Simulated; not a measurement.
# Layer-resolved density of states of Sc₂C(OH)₂ MXene monolayer

The density of states of Sc₂C(OH)₂ MXene monolayer, projected onto the atoms of each layer (PBE-D3(BJ), 18 × 18 k-points in the plane). Symbols along the top name the layers, the dashed line is the valence edge. The brightest or darkest 1 % of values share one colour.

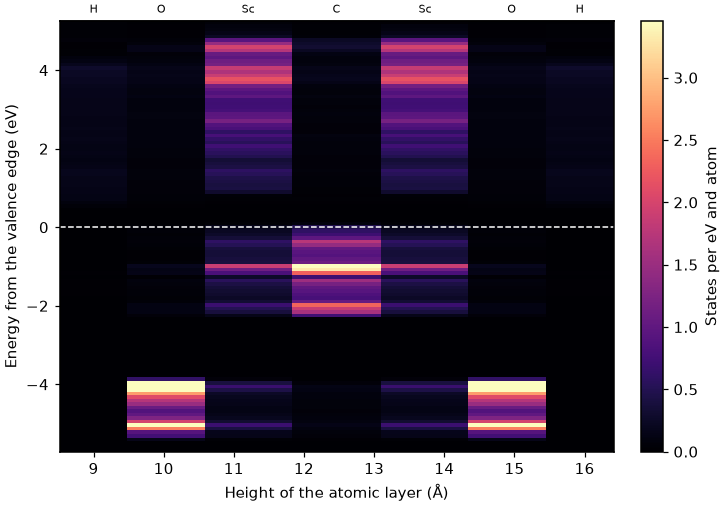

On this mesh of k-points the gap is 0.41 eV, and no layer has states in it. In the top 1 eV of the valence band the C layer at 12.5 Å has the most states per atom (1.42 per eV), in the lowest 1 eV of the conduction band the Sc layers at 11.2 and 13.7 Å (0.22). The sheet is a model: the run doesn't tell whether it can be made.

Values given without a source come from calculations.

Measured cost: 21 s on 2 threads of AMD EPYC 7R43 (Zen 3), shared host (SCF, bands and DOS, PBE-D3(BJ), Sc2H2CO2, 7 atoms, k-mesh 18×18×1, cutoff 420 eV).
